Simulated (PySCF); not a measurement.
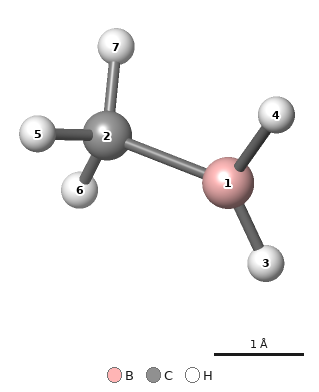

Starting structure of CH3BH2. A ball-and-stick model, seen at a tilt.

The start comes from GFN2-xTB. Its atoms were then displaced at random by about 0.03 Å.

Level of theory: PBE0-D3(BJ)/def2-SVP geometry optimisation, gas phase (PySCF 2.14.0, density-fitted response routines).

```xyz
7

B     0.9571    0.0191    0.0061
C    -0.6748   -0.1106   -0.0361
H     1.5645   -0.8259   -0.0398
H     1.4375    1.1855    0.0250
H    -1.0760    0.1968    0.9004
H    -1.0037   -1.1014   -0.2144
H    -1.1061    0.5442   -0.7639
```

Predict the outcome.

Answer. After 12 geometry steps the energy has fallen by 14.9 kcal/mol. H3 moves most after the best rigid fit: 0.27 Å. By element the largest moves are H 0.27 Å, B 0.09 Å, C 0.06 Å. Among the contacts that change: B1–H3 1.042 → 1.212 Å, B1–C2 1.638 → 1.553 Å, B1–H4 1.262 → 1.212 Å, C2–H5 1.064 → 1.113 Å. Among the angles between lasting bonds that change: B1–C2–H5 109.3° → 102.4°, H3–B1–H4 121.9° → 118.0°, C2–B1–H4 116.9° → 120.7°. Among other motions, groups turn about B1–C2 by about 20°. The run took 7.3 s on 1 thread of Arm Neoverse V1, with other jobs on the host.

Step by step:

```
step  E − E(0), kcal/mol
   0                0.00
   1              -14.35
   2              -14.61
   3              -14.67
   4              -14.68
   5              -14.68
   6              -14.70
   7              -14.72
   8              -14.74
   9              -14.77
  10              -14.83
  11              -14.85
  12              -14.85
```

The structure at the end:

```xyz
7

B     0.8898    0.0690   -0.0266
C    -0.6530   -0.0944   -0.0949
H     1.6095   -0.8747    0.2195
H     1.4027    1.1607   -0.1433
H    -0.9585    0.0780    0.9610
H    -1.0138   -1.1005   -0.3521
H    -1.1782    0.6697   -0.6862
```

The end point in the same view:

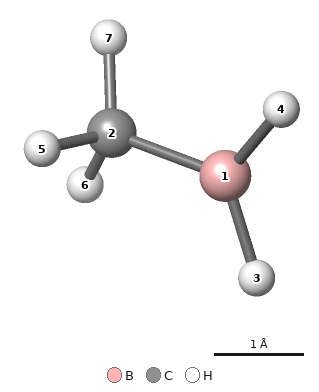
